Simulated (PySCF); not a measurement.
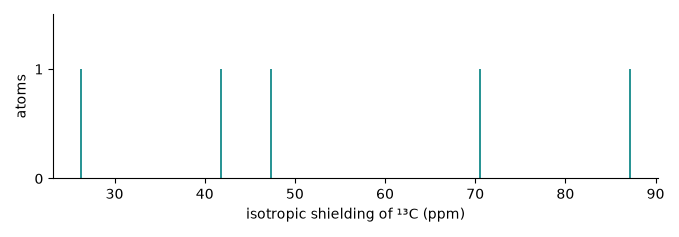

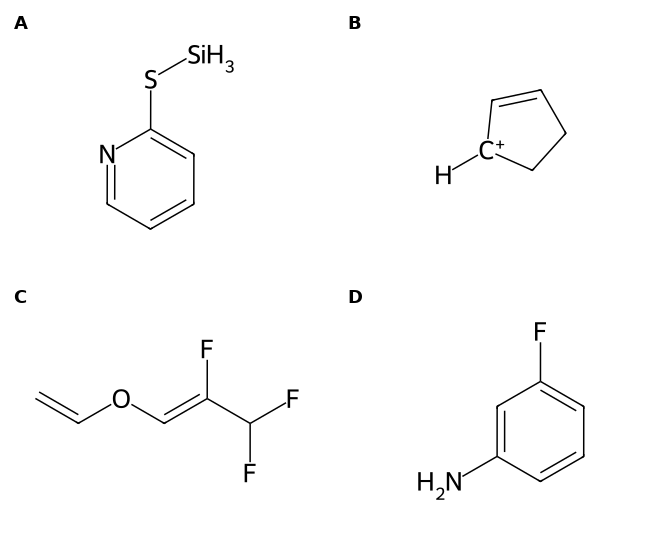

The sticks are computed shieldings of one of the molecules, for one fixed geometry (PBE0-D3(BJ)/def2-SVP) with near-equal lines merged to their mean. Low shielding means a high chemical shift. Method: GIAO PBE0/pcSseg-1 NMR shielding, non-relativistic, IEF-PCM water (PySCF 2.14.0).

### Match the spectrum to a structure.

C, `C=CO/C=C(\F)C(F)F`. Its 5 C atoms give lines at 26.2, 41.8, 47.3, 70.5, 87.2 ppm.

Cost: 4 timed runs behind this (PBE0/pcSseg-1 NMR shielding; inputs of 12 to 15 atoms) took 12 to 56 s of wall time each, on one thread (processor not recorded).
